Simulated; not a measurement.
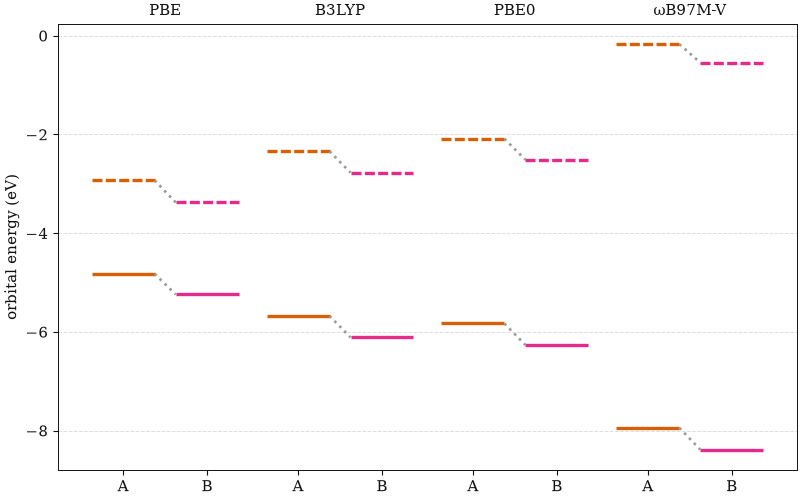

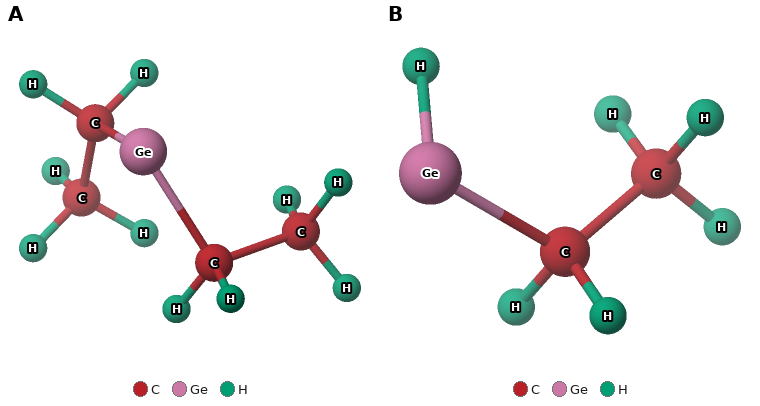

One change: A, C₄H₁₀Ge (SMILES C[CH2][Ge][CH2]C), becomes B, C₂H₆Ge (SMILES C[CH2][GeH]). C₂H₅ on Ge is replaced by H. HOMO (solid) and LUMO (dashed) computed in def2-TZVPP at PBE0-D4/def2-TZVP geometries, both minima by their frequencies, gas phase.

Q: What does the change do to HOMO and LUMO?

A: PBE: the HOMO falls by 0.42 eV, the LUMO falls by 0.45 eV, and the separation goes from 1.90 to 1.86 eV. B3LYP: the HOMO falls by 0.43 eV, the LUMO falls by 0.43 eV, and the separation goes from 3.34 to 3.34 eV. PBE0: the HOMO falls by 0.44 eV, the LUMO falls by 0.43 eV, and the separation goes from 3.74 to 3.75 eV. ωB97M-V: the HOMO falls by 0.44 eV, the LUMO falls by 0.37 eV, and the separation goes from 7.77 to 7.84 eV.

Q: Do the functionals agree on the effect?

A: They agree on the direction for both levels; the HOMO shift lies between −0.44 and −0.42 eV and the LUMO shift between −0.45 and −0.37 eV, while the separations themselves differ by up to 6.0 eV between functionals.

Caveats: one conformer of each flexible molecule.
